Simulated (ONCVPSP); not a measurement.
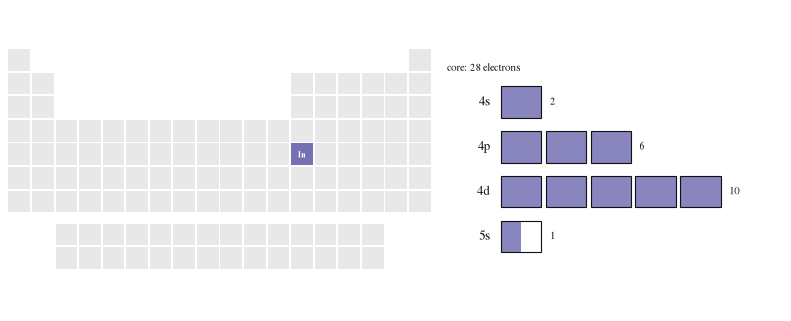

*Left, the place of indium in the periodic table; right, the valence shells of the reference configuration: a box for each of the 2l + 1 orbitals, shaded by the share of the shell that is filled, with the electron count at the right.*

# In: pseudopotential generation

System: indium (In, Z = 49), core [Ar] 3d10, reference valence 4s2 4p6 4d10 5s1 (an ion of charge +2), valence charge 21.
Method: ONCV potential, LDA (Perdew-Wang 92), scalar-relativistic, made with ONCVPSP 4.0.1.

### The input
```
# ATOM AND REFERENCE CONFIGURATION
# atsym  z   nc   nv     iexc    psfile
  In 49.00    6    4  -001012      upf
#
#   n    l    f
    1    0    2.00
    2    0    2.00
    2    1    6.00
    3    0    2.00
    3    1    6.00
    3    2   10.00
    4    0    2.00
    4    1    6.00
    4    2   10.00
    5    0    1.00
#
# PSEUDOPOTENTIAL AND OPTIMIZATION
# lmax
    2
#
#   l,   rc,      ep,       ncon, nbas, qcut
    0    1.15    0.00    4    7   10.70
    1    0.40    0.00    4    7   16.30
    2    1.75    0.00    4    8    8.20
#
# LOCAL POTENTIAL
# lloc, lpopt,  rc(5),   dvloc0
    4    5    0.35    0.00
#
# VANDERBILT-KLEINMAN-BYLANDER PROJECTORs
# l, nproj, debl
    0    2    0.90
    1    2    1.30
    2    1    1.20
#
# MODEL CORE CHARGE
# icmod, fcfact, rcfact
    0    0.00    0.00
#
# LOG DERIVATIVE ANALYSIS
# epsh1, epsh2, depsh
   -7.00    5.00    0.04
#
# OUTPUT GRID
# rlmax, drl
    6.00    0.01
#
# TEST CONFIGURATIONS
# ncnf
    4
# nvcnf
#   n    l    f
    5
    4    0    2.00
    4    1    6.00
    4    2   10.00
    5    0    2.00
    5    1    1.00
#
    4
    4    0    2.00
    4    1    6.00
    4    2   10.00
    5    0    2.00
#
    4
    4    0    2.00
    4    1    6.00
    4    2   10.00
    5    0    0.00
#
    5
    4    0    2.00
    4    1    6.00
    4    2   10.00
    5    0    1.00
    5    1    2.00
#
```

Run as:
```bash
oncvpsp.x < In.dat > In.out
```

### Log (extracts)
```
ONCVPSP  (Optimized Norm-Conservinng Vanderbilt PSeudopotential)
scalar-relativistic version 4.0.1

#   n    l    f        energy (Ha)
    1    0    2.00    -1.0194083E+03
    2    0    2.00    -1.5323586E+02
    2    1    6.00    -1.3769203E+02
    3    0    2.00    -2.9600321E+01
    3    1    6.00    -2.4509620E+01
    3    2   10.00    -1.6581394E+01
    4    0    2.00    -5.0594480E+00
    4    1    6.00    -3.5373794E+00
    4    2   10.00    -1.3509355E+00
    5    0    1.00    -8.8648238E-01

Reference configufation results
  iterations    21
  all-electron total energy (Ha)   -5.87551938D+03

Begin loop to  construct optimized pseudo wave functions
and semi-local pseudopoentials for all angular momenta

Calculating optimized projector #   1

 for l=   0

    Fraction of norm inside rc  0.857969
    Optimizing pswf for qcut=  10.72 a_B^-1,  ecut=  57.42 Ha
    Residual kinetic energy error=  6.28D-06 Ha

    Energy error per electron        Cutoff
         Ha          eV             Ha
         0.01000     0.27211       36.24
         0.00100     0.02721       44.29
         0.00010     0.00272       50.67
         0.00001     0.00027       56.81

Calculating optimized projector #   2

 for l=   0

    Fraction of norm inside rc  0.053505
    Optimizing pswf for qcut=  10.72 a_B^-1,  ecut=  57.42 Ha
    Residual kinetic energy error=  4.36D-06 Ha

    Energy error per electron        Cutoff
         Ha          eV             Ha
         0.01000     0.27211       30.92
         0.00100     0.02721       41.20
         0.00010     0.00272       48.89
         0.00001     0.00027       55.27

WARNING wellstate: negative energy specified for n= 5 l=  1
WARNING scattering state with energy  0.25000000
WARNING will be used for the first projector

   Wellstate for l =  1  n =  6
     eigenvalue =   0.2500
     asymptotic potential =   0.7500
     half-point radius =  3.9538

Calculating optimized projector #   1

 for l=   1

    Fraction of norm inside rc  0.073421
    Optimizing pswf for qcut=  16.35 a_B^-1,  ecut= 133.58 Ha
    Residual kinetic energy error=  1.07D+01 Ha
 ERROR pspot:  first pseudo wave function has node,          program will stop
 ERROR pspot: try changing psp parameters for this l
```

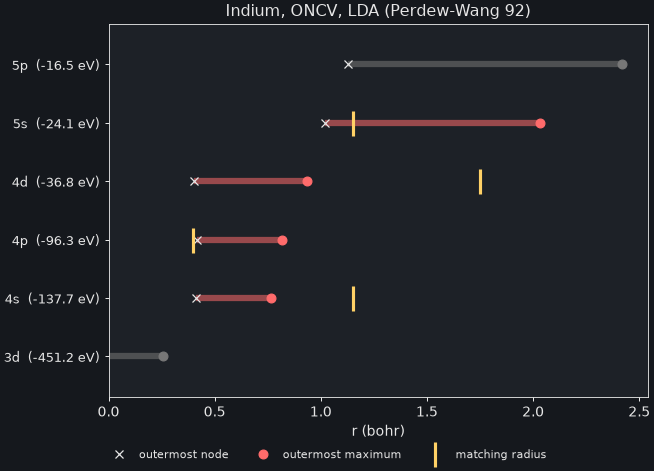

*Outer shells of the all-electron reference atom: each bar runs from the outermost node (or the nucleus) to the outermost maximum of u(r); the tick is the radius chosen for the pseudo-wave. Shells without a tick have no pseudo-wave of their own. Levels, nodes and maxima are from ld1.x, scalar-relativistic.*

- Radii against the shells: 4s: 1.15 bohr, outside the maximum; 4p: 0.40 bohr, inside the outermost node; 4d: 1.75 bohr, outside the maximum; 5s: 1.15 bohr, between node and maximum.

### Outcome

```
 quantity                      value
  outcome        ended with an error
 hardware  1 CPU thread, shared host
wall time                      0.6 s
```

### What went wrong

The generator stopped with the message “ERROR pspot: first pseudo wave function has node, program will stop”. In words: the optimised pseudo-wave of the first projector has a node, so the radial equation cannot be inverted for a potential. The 4p radius (0.400 bohr) lies inside the outermost all-electron node (0.418 bohr). It was at work on the p channel when it stopped.
